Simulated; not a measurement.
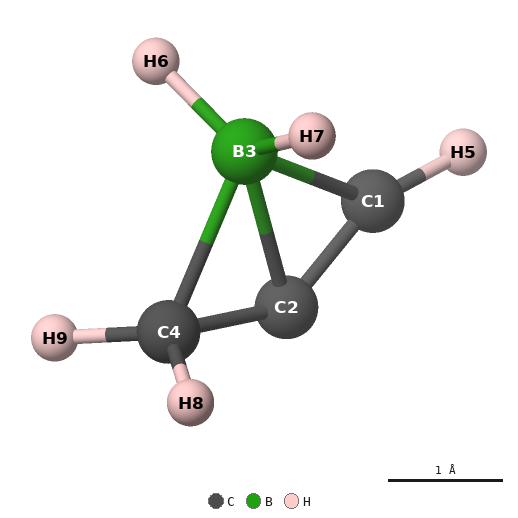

Orthographic view with a scale bar. The geometry was computed by an optimisation with PBE0-D4/def2-TZVP. No frequency run is at hand to confirm it as a minimum.

Write Cartesian coordinates in Å in the frame of the picture: x to the right, y up, z towards the viewer, origin at the mean of the atomic positions.

```xyz
9
C3H5B
C    1.09   0.27  -0.91
C    0.32  -0.67  -0.61
B   -0.05   0.71   0.37
C   -0.72  -0.89   0.28
H    1.89   0.70  -1.47
H   -0.83   1.50  -0.06
H    0.55   0.84   1.39
H   -0.52  -1.52   1.14
H   -1.73  -0.94  -0.12
```

Timing: a run of the PBE0-D4/def2-TZVP calculation behind this (9 atoms in its input) took 23 s of wall time on 2 threads of Arm Neoverse V2. The host was shared with other jobs. The program was a development build.
